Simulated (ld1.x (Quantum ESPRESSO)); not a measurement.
# Pseudopotential generation for Mn: ultrasoft, PBEsol, part 2 of 2

Do these settings give a usable potential? It is generated, then checked for transferability, scattering, ghosts and hardness.

ld1.x (Quantum ESPRESSO) 7.5; PBEsol, fully relativistic. Earlier steps stand in the parts before.

**3. Transferability test**

Mn.test.in

```
 &input
   title='Mn', zed=25., rel=2, dft='PBESOL', iswitch=2,
   config='[Ar] 3d5 4s0 4p0 4f-2', rel_dist='average'
 /
 &test
   file_pseudo='Mn.UPF', nconf=8,
   configts(1)='3p6 3d5 4s0 4p0',
   configts(2)='3p6 3d5 4s2 4p0',
   configts(3)='3p6 3d5 4s1 4p0',
   configts(4)='3p6 3d4 4s0 4p0',
   configts(5)='3p6 3d4 4s2 4p1',
   configts(6)='3p6 3d5 4s0 4p1',
   configts(7)='3p6 3d6 4s0 4p0',
   configts(8)='3p6 3d5 4s0 4p2'
 /
```

The run is started by

```console
$ ld1.x < Mn.test.in > Mn.test.out
```

Mn.test.out, the pseudopotential blocks:

```text
     ---------------------- Testing the pseudopotential ----------------------

     Mn
     dirac relativistic calculation

     atomic number is 25.00   valence charge is 13.00
     dft =PBESOL   lsd =0 sic =0 latt =0  beta=0.20 tr2=1.0E-14
     mesh =1187 r(mesh) = 100.09544 xmin = -7.00 dx = 0.01250

     n l  j  nl             e AE (Ry)       e PS (Ry)    De AE-PS (Ry)
     2 1 0.5 3P   1( 2.00)       -5.37342       -5.37342       -0.00000
     2 1 1.5 3P   1( 4.00)       -5.28018       -5.28018        0.00000
     3 2 1.5 3D   1( 2.00)       -1.79002       -1.79002       -0.00000
     3 2 2.5 3D   1( 3.00)       -1.78092       -1.78092        0.00000
     1 0 0.5 4S   1( 0.00)       -1.41298       -1.41298        0.00000
     3 1 0.5 4P   1( 0.00)       -1.01010       -1.01008       -0.00002
     3 1 1.5 4P   1( 0.00)       -1.00224       -1.00224       -0.00001

     eps = 5.1E-15  iter =  4

     Etot =   -2312.611160 Ry,   -1156.305580 Ha,  -31464.677755 eV
     Etotps =  -158.807892 Ry,     -79.403946 Ha,   -2160.691444 eV

     Ekin =      49.404148 Ry,      24.702074 Ha,     672.177675 eV
     Encl =    -386.414518 Ry,    -193.207259 Ha,   -5257.437350 eV
     Ehrt =     123.858767 Ry,      61.929384 Ha,    1685.184377 eV
     Ecxc =     -18.930754 Ry,      -9.465377 Ha,    -257.566032 eV
     Epseu=      73.274465 Ry,      36.637233 Ha,     996.949886 eV

     ---------------------- End of pseudopotential test ----------------------

     ---------------------- Testing the pseudopotential ----------------------

     Mn
     dirac relativistic calculation

     atomic number is 25.00   valence charge is 13.00
     dft =PBESOL   lsd =0 sic =0 latt =0  beta=0.20 tr2=1.0E-14
     mesh =1187 r(mesh) = 100.09544 xmin = -7.00 dx = 0.01250

     n l  j  nl             e AE (Ry)       e PS (Ry)    De AE-PS (Ry)
     2 1 0.5 3P   1( 2.00)       -4.06613       -4.07495        0.00882  !
     2 1 1.5 3P   1( 4.00)       -3.97260       -3.97101       -0.00158
     3 2 1.5 3D   1( 2.00)       -0.50459       -0.50307       -0.00152
     3 2 2.5 3D   1( 3.00)       -0.49591       -0.49443       -0.00148
     1 0 0.5 4S   1( 2.00)       -0.37661       -0.37779        0.00118
     3 1 0.5 4P   1( 0.00)       -0.10104       -0.10131        0.00027
     3 1 1.5 4P   1( 0.00)       -0.09803       -0.09827        0.00024

     eps = 7.3E-15  iter = 12

     Etot =   -2314.371005 Ry,   -1157.185503 Ha,  -31488.621668 eV
     Etotps =  -160.570161 Ry,     -80.285080 Ha,   -2184.668329 eV
     dEtot_ae =      -1.759845 Ry
     dEtot_ps =      -1.762269 Ry,   Delta E=       0.002423 Ry

     Ekin =      49.303280 Ry,      24.651640 Ha,     670.805298 eV
     Encl =    -403.155020 Ry,    -201.577510 Ha,   -5485.203482 eV
     Ehrt =     139.367604 Ry,      69.683802 Ha,    1896.192846 eV
     Ecxc =     -19.660944 Ry,      -9.830472 Ha,    -267.500776 eV
     Epseu=      73.574920 Ry,      36.787460 Ha,    1001.037785 eV

     ---------------------- End of pseudopotential test ----------------------

     ---------------------- Testing the pseudopotential ----------------------

     Mn
     dirac relativistic calculation

     atomic number is 25.00   valence charge is 13.00
     dft =PBESOL   lsd =0 sic =0 latt =0  beta=0.20 tr2=1.0E-14
     mesh =1187 r(mesh) = 100.09544 xmin = -7.00 dx = 0.01250

     n l  j  nl             e AE (Ry)       e PS (Ry)    De AE-PS (Ry)
     2 1 0.5 3P   1( 2.00)       -4.67182       -4.67652        0.00470
     2 1 1.5 3P   1( 4.00)       -4.57845       -4.57780       -0.00066
     3 2 1.5 3D   1( 2.00)       -1.10294       -1.10237       -0.00057
     3 2 2.5 3D   1( 3.00)       -1.09409       -1.09355       -0.00054
     1 0 0.5 4S   1( 1.00)       -0.87290       -0.87440        0.00150
     3 1 0.5 4P   1( 0.00)       -0.52946       -0.53032        0.00086
     3 1 1.5 4P   1( 0.00)       -0.52403       -0.52487        0.00084

     eps = 4.9E-15  iter =  9

     Etot =   -2313.751236 Ry,   -1156.875618 Ha,  -31480.189275 eV
     Etotps =  -159.948994 Ry,     -79.974497 Ha,   -2176.216929 eV
     dEtot_ae =      -1.140076 Ry
     dEtot_ps =      -1.141102 Ry,   Delta E=       0.001026 Ry

     Ekin =      49.359759 Ry,      24.679880 Ha,     671.573737 eV
     Encl =    -395.404764 Ry,    -197.702382 Ha,   -5379.755884 eV
     Ehrt =     131.883817 Ry,      65.941909 Ha,    1794.370748 eV
     Ecxc =     -19.297294 Ry,      -9.648647 Ha,    -262.553061 eV
     Epseu=      73.509488 Ry,      36.754744 Ha,    1000.147532 eV

     ---------------------- End of pseudopotential test ----------------------

     ---------------------- Testing the pseudopotential ----------------------

     Mn
     dirac relativistic calculation

     atomic number is 25.00   valence charge is 13.00
     dft =PBESOL   lsd =0 sic =0 latt =0  beta=0.20 tr2=1.0E-14
     mesh =1187 r(mesh) = 100.09544 xmin = -7.00 dx = 0.01250

     n l  j  nl             e AE (Ry)       e PS (Ry)    De AE-PS (Ry)
     2 1 0.5 3P   1( 2.00)       -6.68837       -6.73828        0.04991  !
     2 1 1.5 3P   1( 4.00)       -6.59216       -6.58695       -0.00522  !
     3 2 1.5 3D   1( 1.60)       -3.03152       -3.02500       -0.00651  !
     3 2 2.5 3D   1( 2.40)       -3.02110       -3.01468       -0.00642  !
     1 0 0.5 4S   1( 0.00)       -2.19599       -2.19739        0.00140
     3 1 0.5 4P   1( 0.00)       -1.70870       -1.70879        0.00009
     3 1 1.5 4P   1( 0.00)       -1.69700       -1.69673       -0.00027

     eps = 2.3E-15  iter = 14

     Etot =   -2310.223975 Ry,   -1155.111987 Ha,  -31432.198444 eV
     Etotps =  -156.423228 Ry,     -78.211614 Ha,   -2128.246440 eV
     dEtot_ae =       2.387185 Ry
     dEtot_ps =       2.384664 Ry,   Delta E=       0.002522 Ry

     Ekin =      47.876941 Ry,      23.938470 Ha,     651.398962 eV
     Encl =    -367.831373 Ry,    -183.915687 Ha,   -5004.600785 eV
     Ehrt =     110.031659 Ry,      55.015830 Ha,    1497.056990 eV
     Ecxc =     -17.882056 Ry,      -8.941028 Ha,    -243.297761 eV
     Epseu=      71.381601 Ry,      35.690800 Ha,     971.196153 eV

     ---------------------- End of pseudopotential test ----------------------

     ---------------------- Testing the pseudopotential ----------------------

     Mn
     dirac relativistic calculation

     atomic number is 25.00   valence charge is 13.00
     dft =PBESOL   lsd =0 sic =0 latt =0  beta=0.20 tr2=1.0E-14
     mesh =1187 r(mesh) = 100.09544 xmin = -7.00 dx = 0.01250

     n l  j  nl             e AE (Ry)       e PS (Ry)    De AE-PS (Ry)
     2 1 0.5 3P   1( 2.00)       -4.58580       -4.62848        0.04268  !
     2 1 1.5 3P   1( 4.00)       -4.48993       -4.47882       -0.01111  !
     3 2 1.5 3D   1( 1.60)       -0.96176       -0.95023       -0.01153  !
     3 2 2.5 3D   1( 2.40)       -0.95188       -0.94048       -0.01140  !
     1 0 0.5 4S   1( 2.00)       -0.52887       -0.53050        0.00164
     3 1 0.5 4P   1( 0.33)       -0.19554       -0.19578        0.00024
     3 1 1.5 4P   1( 0.67)       -0.19081       -0.19092        0.00012

     eps = 1.2E-15  iter = 15

     Etot =   -2313.795687 Ry,   -1156.897844 Ha,  -31480.794068 eV
     Etotps =  -160.000614 Ry,     -80.000307 Ha,   -2176.919247 eV
     dEtot_ae =      -1.184527 Ry
     dEtot_ps =      -1.192721 Ry,   Delta E=       0.008194 Ry

     Ekin =      49.179944 Ry,      24.589972 Ha,     669.127230 eV
     Encl =    -395.311516 Ry,    -197.655758 Ha,   -5378.487171 eV
     Ehrt =     133.704888 Ry,      66.852444 Ha,    1819.147676 eV
     Ecxc =     -19.137081 Ry,      -9.568540 Ha,    -260.373248 eV
     Epseu=      71.563151 Ry,      35.781575 Ha,     973.666266 eV

     ---------------------- End of pseudopotential test ----------------------

     ---------------------- Testing the pseudopotential ----------------------

     Mn
     dirac relativistic calculation

     atomic number is 25.00   valence charge is 13.00
     dft =PBESOL   lsd =0 sic =0 latt =0  beta=0.20 tr2=1.0E-14
     mesh =1187 r(mesh) = 100.09544 xmin = -7.00 dx = 0.01250

     n l  j  nl             e AE (Ry)       e PS (Ry)    De AE-PS (Ry)
     2 1 0.5 3P   1( 2.00)       -4.77509       -4.78244        0.00735  !
     2 1 1.5 3P   1( 4.00)       -4.68176       -4.68149       -0.00027
     3 2 1.5 3D   1( 2.00)       -1.20012       -1.19981       -0.00031
     3 2 2.5 3D   1( 3.00)       -1.19117       -1.19088       -0.00029
     1 0 0.5 4S   1( 0.00)       -0.93219       -0.93324        0.00105
     3 1 0.5 4P   1( 0.33)       -0.58371       -0.58431        0.00060
     3 1 1.5 4P   1( 0.67)       -0.57811       -0.57869        0.00058

     eps = 4.1E-15  iter = 11

     Etot =   -2313.401505 Ry,   -1156.700752 Ha,  -31475.430945 eV
     Etotps =  -159.598702 Ry,     -79.799351 Ha,   -2171.450965 eV
     dEtot_ae =      -0.790345 Ry
     dEtot_ps =      -0.790810 Ry,   Delta E=       0.000465 Ry

     Ekin =      50.686405 Ry,      25.343203 Ha,     689.623676 eV
     Encl =    -394.088453 Ry,    -197.044226 Ha,   -5361.846548 eV
     Ehrt =     130.683103 Ry,      65.341551 Ha,    1778.034191 eV
     Ecxc =     -19.205663 Ry,      -9.602831 Ha,    -261.306352 eV
     Epseu=      72.325905 Ry,      36.162953 Ha,     984.044068 eV

     ---------------------- End of pseudopotential test ----------------------

     ---------------------- Testing the pseudopotential ----------------------

     Mn
     dirac relativistic calculation

     atomic number is 25.00   valence charge is 13.00
     dft =PBESOL   lsd =0 sic =0 latt =0  beta=0.20 tr2=1.0E-14
     mesh =1187 r(mesh) = 100.09544 xmin = -7.00 dx = 0.01250

     n l  j  nl             e AE (Ry)       e PS (Ry)    De AE-PS (Ry)
     2 1 0.5 3P   1( 2.00)       -4.30175       -4.28538       -0.01637  !
     2 1 1.5 3P   1( 4.00)       -4.21018       -4.21040        0.00022
     3 2 1.5 3D   1( 2.40)       -0.78960       -0.79058        0.00098
     3 2 2.5 3D   1( 3.60)       -0.78173       -0.78270        0.00096
     1 0 0.5 4S   1( 0.00)       -0.75445       -0.75480        0.00035
     3 1 0.5 4P   1( 0.00)       -0.44406       -0.44412        0.00007
     3 1 1.5 4P   1( 0.00)       -0.43968       -0.43978        0.00010

     eps = 5.8E-15  iter = 12

     Etot =   -2313.873083 Ry,   -1156.936542 Ha,  -31481.847099 eV
     Etotps =  -160.070562 Ry,     -80.035281 Ha,   -2177.870951 eV
     dEtot_ae =      -1.261924 Ry
     dEtot_ps =      -1.262670 Ry,   Delta E=       0.000747 Ry

     Ekin =      50.539452 Ry,      25.269726 Ha,     687.624272 eV
     Encl =    -401.054018 Ry,    -200.527009 Ha,   -5456.617901 eV
     Ehrt =     136.040622 Ry,      68.020311 Ha,    1850.926962 eV
     Ecxc =     -19.737981 Ry,      -9.868990 Ha,    -268.548909 eV
     Epseu=      74.141362 Ry,      37.070681 Ha,    1008.744626 eV

     ---------------------- End of pseudopotential test ----------------------

     ---------------------- Testing the pseudopotential ----------------------

     Mn
     dirac relativistic calculation

     atomic number is 25.00   valence charge is 13.00
     dft =PBESOL   lsd =0 sic =0 latt =0  beta=0.20 tr2=1.0E-14
     mesh =1187 r(mesh) = 100.09544 xmin = -7.00 dx = 0.01250

     n l  j  nl             e AE (Ry)       e PS (Ry)    De AE-PS (Ry)
     2 1 0.5 3P   1( 2.00)       -4.29119       -4.30133        0.01014  !
     2 1 1.5 3P   1( 4.00)       -4.19779       -4.19695       -0.00084
     3 2 1.5 3D   1( 2.00)       -0.71905       -0.71813       -0.00092
     3 2 2.5 3D   1( 3.00)       -0.71018       -0.70928       -0.00091
     1 0 0.5 4S   1( 0.00)       -0.50670       -0.50752        0.00081
     3 1 0.5 4P   1( 0.67)       -0.20332       -0.20356        0.00024
     3 1 1.5 4P   1( 1.33)       -0.19940       -0.19962        0.00022

     eps = 5.3E-15  iter = 14

     Etot =   -2313.785950 Ry,   -1156.892975 Ha,  -31480.661584 eV
     Etotps =  -159.983567 Ry,     -79.991784 Ha,   -2176.687321 eV
     dEtot_ae =      -1.174790 Ry
     dEtot_ps =      -1.175675 Ry,   Delta E=       0.000885 Ry

     Ekin =      51.231556 Ry,      25.615778 Ha,     697.040828 eV
     Encl =    -400.328624 Ry,    -200.164312 Ha,   -5446.748411 eV
     Ehrt =     136.642693 Ry,      68.321346 Ha,    1859.118543 eV
     Ecxc =     -19.478018 Ry,      -9.739009 Ha,    -265.011938 eV
     Epseu=      71.948827 Ry,      35.974413 Ha,     978.913658 eV

     ---------------------- End of pseudopotential test ----------------------
```

Energies count from the reference configuration 3p6 3d5 4s0 4p0; the error is all-electron less pseudo.

```tsv
valence configuration	charge	ΔE all-electron (eV)	error AE − PS (meV)
3p6 3d5 4s2 4p0	0	-23.944	+33
3p6 3d5 4s1 4p0	+1	-15.512	+14
3p6 3d4 4s0 4p0	+3	32.479	+34
3p6 3d4 4s2 4p1	0	-16.116	+111
3p6 3d5 4s0 4p1	+1	-10.753	+6.3
3p6 3d6 4s0 4p0	+1	-17.169	+10
3p6 3d5 4s0 4p2	0	-15.984	+12
```

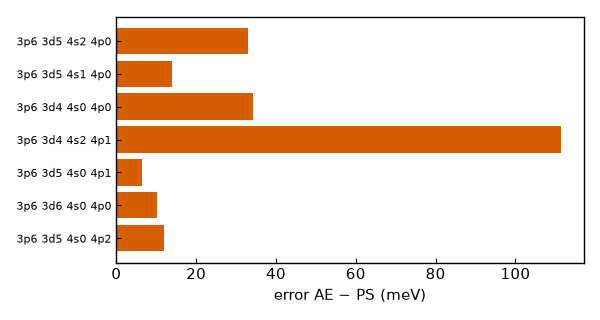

Error of the potential in each test configuration.

**4. Does it scatter like the atom?**

Taken from the files of the generation run. The phase is arctan(r·u′/u) with u = r·R, unwrapped, with energies in Ry. A pole is an energy at which the radial function vanishes at the test radius. The pseudo phase is shifted by a multiple of π to meet the all-electron one at the reference energy. Levels narrower than the energy grid can be missing from the poles. Left out: p1/2, p3/2, f5/2, f7/2, where the overlap operator is not positive , so their phases aren't trusted. The last column is the largest difference on the grid between −1 and +1 Ry.

| channel | radius (bohr) | reference (Ry) | poles AE | poles PS | window around the reference with phases within 0.05 rad (Ry) | largest difference near zero (rad) |
| --- | --- | --- | --- | --- | --- | --- |
| s | 2.40 | -1.41 | 1.16 | 1.15 | below 4.6 | 0.000 |
| d3/2 | 2.40 | -1.79 | -1.59, 3.94 | -1.59, 3.99 | the whole range | 0.003 |
| d5/2 | 2.40 | -1.78 | -1.58, 3.95 | -1.58, 4.00 | the whole range | 0.003 |

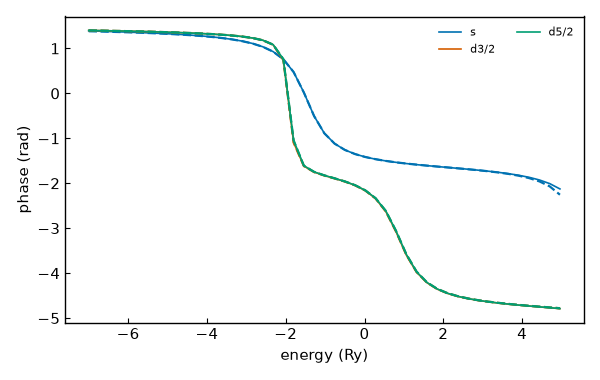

Phases by channel: all-electron solid, pseudo dashed.

**5. Cutoff and ghost test in a Bessel basis**

This step uses the generator's waves and projectors in a separate script. Basis: spherical Bessel functions vanishing at 20 bohr, q² up to the cutoff; potential fixed at the reference.

No cutoffs are read. The overlap operator is not positive in p1/2, p3/2, f5/2, f7/2 (lowest eigenvalue -2.281), so the test is not defined there. Ghost test: ghost state, bound below the all-electron valence or empty levels of the same l: s at -179.9 eV (p1/2, p3/2, f5/2, f7/2 not tested).

**6. Summary of results**

What follows sums up all 2 parts.

```
                                                quantity                          value
                                                 cutoffs                 not determined
                                            bound ghosts                s at -179.88 eV
                            largest test error (AE − PS)  +111 meV, for 3p6 3d4 4s2 4p1
largest phase difference near zero energy, channels read                      0.003 rad
         lowest eigenvalue of the overlap (Bessel basis)                  -2.281 (f7/2)
               density cutoff estimated by the generator                         382 Ry
```

It has a bound ghost (s), a state that the atom doesn't have, and that rules the file out. The overlap operator is not positive definite in p1/2, p3/2, f5/2, f7/2, so a plane-wave run would break down once the basis is large enough. By total energies transferability is poor: the largest error is 111 meV on 16.1 eV, for 3p6 3d4 4s2 4p1. No cutoffs are read. Near zero energy the phases of the channels with partial waves that could be evaluated agree within 0.003 rad. These are tests on the free atom; a crystal test is still owed.

Time and hardware: the calculation behind this took 3.5 s (wall time) on one thread (processor not recorded).
